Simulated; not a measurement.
# MgAs3: one candidate structure, part 2 of 2

Aim: relax MgAs3 from this start, TiAl3 (D0_22) type (I4/mmm, No. 139), and see where it ends.

DFT PBE, scalar-relativistic, plane waves, PAW.

## Step 4: A run with other settings

input.yaml

```yaml
crystal:
  lattice:
    - [-1.9588812959, 1.9588812959, 5.1499679609]
    - [1.9588812959, -1.9588812959, 5.1499679609]
    - [1.9588812959, 1.9588812959, -5.1499679609]
  atoms:
    - { symbol: Mg, position: [0.0, 0.0, 0.0] }
    - { symbol: As, position: [0.5, 0.5, 0.0] }
    - { symbol: As, position: [0.25, 0.75, 0.5] }
    - { symbol: As, position: [0.75, 0.25, 0.5] }
basis:
  ecutwfc: 420
kpoints:
  mp_grid: { grid: [16, 16, 16] }
hamiltonian:
  xc: pbe
scf:
  occupations: { method: gaussian, width: 0.1 }
  max_iter: 2
output:
  forces: true
  eigenvalues: true
  stress: true
```

Run with:

```console
dft run input.yaml --threads 1 --pin off --max-ram 2560MiB --backend cpu --events-out ev --progress --plain --runs-dir out
```

Output:

```text
Warning: RAYON_NUM_THREADS=1 ignored (pool sized by the plan → 1); use --threads N
basis.fft_grid_basis auto: the FFT boxes are laid along the combinations [[1, 0, 1], [0, 1, 1], [0, 0, 1]] of the cell's own vectors, 3.918, 3.918 and 5.848 Å long. The dense box has 27×27×40 points. Along the cell's own vectors, as sized, it would have 40×40×40, 2.19 times as many. Of the 16 symmetry operations that the crystal satisfies within crystal.symmetry.tolerance (time reversal apart; of a slab, those that keep its plane) the dense box along the cell's own vectors carries 16, and the one as laid loses 12 of those. basis.fft_grid_basis: typed keeps the cell's own vectors: state it where this run's energies or levels are differenced outside the engine with another run's, or held beside a run that keeps those vectors.
Engine: dft, aarch64-unknown-linux-gnu
Pseudopotentials: kind: paw
Pseudopotential: Mg, paw, valence charge 10, recommended cutoff 420 eV (normal), Mg.paw
Pseudopotential: As, paw, valence charge 15, recommended cutoff 420 eV (normal), As.paw
Functional definition: PBE
  parameter kappa = 0.804
  parameter beta = 0.06672455060314922
  exchange = pbe_x(kappa = kappa, mu = beta*pi^2/3)
  correlation = pbe_c(beta = beta)
Crystal: 4 atoms, lattice volume = 79.046 Å³
Basis set: ecut = 420 eV, 1581 PW (Γ), FFT grids on a1+a3, a2+a3, a3, exchange–correlation on 54×54×80 points (8 copies of the dense FFT grid, shifted against one another)
Bands: 33, of which v1, the nominal top of the filled ones, is band 28 counted from 1 (27 counted from 0)
Symmetry: 16 space group operations
Space group: I4/mmm (ITA 139), of the structure as read, at distance tolerance 4.3e-5 Å
k-points: 349 of 4096
Non-local potential: Mg, projectors of the file, l = 0: 3, l = 1: 2, l = 2: 1
Non-local potential: As, projectors of the file, l = 0: 2, l = 1: 2, l = 2: 3, l = 3: 1
PAW form: soft (Blöchl's): semilocal exchange-correlation on the pseudo side does not see the compensation charge
PAW one-centre angular grid: Mg, 110 points (default); XC on 64 Gauss nodes
PAW one-centre angular grid: As, 590 points (default); XC on 64 Gauss nodes
Initial density: superposition of atomic densities (neutral atoms: chi_scale 0, normalization atom), corrected by the library's trained network
Initial wavefunctions: pseudopotential atomic-orbital guess
Functional: x = pbe(κ = 0.804, μ = 0.2195149727645171), c = pbe(β = 0.06672455060314922)
SCF iter   1: F=—  HF=-16491.811132 eV  |F-HF|=—  |Δ(HF+E_count)|=         —  Δρ=2.49e-3  dr2=1.35e-2  ethr=1.77e-3  ⟨swp⟩=4.5  Hψ=105806  notcnv=0
preconditioner: auto → Kerker (q_TF=auto, 2.568 Å⁻¹)  [metal: Δε(μ)=0.006 eV  Ē_g=8.542 eV  σ=0.100 eV  W_gap=0.03  n_scr=24 (ndim 8)  ℏωp=17.2 eV  f_vac=0.000  D(μ)=2.20/eV (n_scr^D=10)]
SCF iter   2: F=—  HF=-16491.809310 eV  |F-HF|=—  |Δ(HF+E_count)|=   1.82e-3  Δρ=1.18e-3  dr2=2.67e-3  ethr=2.46e-5  ⟨swp⟩=3.0  Hψ=56143  notcnv=0
Error: did not converge after 2 iterations: dr2 = 2.67e-3 (threshold 1.00e-7), under the density mixer `msr1`, which `scf.mixing.algorithm: auto` chose by the deck's other keys (type `scf.mixing.algorithm: msr1` to keep it); raise `scf.max_iter`, which need not help a stalled SCF, or adjust the mixing (`scf.mixing`) or, under a smearing, its width (`scf.occupations.width`, in either direction: another width is another result); this SCF holds its density and magnetisation to the symmetry operations that it keeps, and cannot end on a state that breaks one of them: if the state sought breaks one, re-run with `crystal.symmetry.detect: false`, without `crystal.symmetry.time_reversal: true`, on a non-collinear deck whose state breaks time reversal, with `crystal.symmetry.time_reversal: false` beside it (there exact exchange or a DFT+U term alone can polarise the run; a magnetic state wants starting moments), where the deck allows it (that run may end on another state, and need not converge either); this run sums exchange and correlation on more points than the dense box has (`basis.xc_grid`), where a deck that converges on the dense box may not converge: try another level (where the key is left out runs that use forces, runs that use the stress, dielectric runs by a finite field, finite-displacement phonons, runs of phonons.displacement_patterns under a GGA or a meta-GGA, phonons by method: dfpt, dielectric runs by the response, runs on support functions, runs on PAW files under a meta-GGA or a hybrid on one, runs at kind: all_electron or under a hybrid on a GGA, runs under a text's formulas of a gradient, and runs on PAW files that evaluate rPW86 or Becke's exchange or LYP's correlation can take a finer level, which can go by the root key accuracy; a number is taken as typed), or, where it is served, `1`, the dense box, on which forces and the stress change with where the atoms sit on the grid; a lower level also moves a field's Born charges, by the response (dielectric, § Limitations, in the input reference) or by a finite field; under a meta-GGA, try another mixer (`scf.mixing.algorithm: anderson` or `broyden`); mind that the stability of the state on which such a run converges can go unchecked at the default of `scf.lower_state_search`; see `basis.xc_grid`, Limitations — the other mixer that `auto` picks from is left to try (`scf.mixing.algorithm: broyden`); it can need more iterations, either can converge an SCF that the other leaves open, and the two can end on different states; the input reference at `scf.mixing.algorithm` says more, and from which start to try it
```

It took 31 s on 1 thread of Arm Neoverse V2, shared host; peak memory 0.76 GiB.

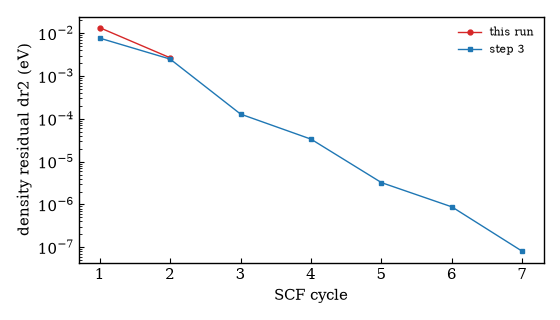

Residual by cycle in both runs.

## Step 5: Why it ended so

No self-consistency after 2 cycles. The density residual dr2 fell from 0.0135 to 0.00267 eV (threshold 1.0e-7) and was still falling. Its last energy is not a result.

The suspect setting: scf.max_iter is 2. The run was allowed too few self-consistency cycles to reach its threshold.

Fix: delete scf.max_iter (the default then holds).

## Step 6: Results

The summary covers parts 1 to 2. Changes of volume or cell count from the first structure of part 1.

Formation energies count from the elements, computed with the same settings in runs not shown here.

```
                          quantity                                                                       value
               cell (conventional)  a = 3.918 Å, b = 3.918 Å, c = 10.300 Å, α = 90.00°, β = 90.00°, γ = 90.00°
                       space group                                                            I4/mmm (No. 139)
                            volume                                                               19.76 Å³/atom
                   gap on the mesh                                                                none (metal)
formation energy from the elements                                                              +0.101 eV/atom
```

**Reading.** The space group stayed I4/mmm, and from the first guess the volume went from 20.35 to 19.76 Å³/atom. The formation energy of +0.10 eV/atom is positive, so the elements lie lower than this structure; another structure of the compound can lie lower.
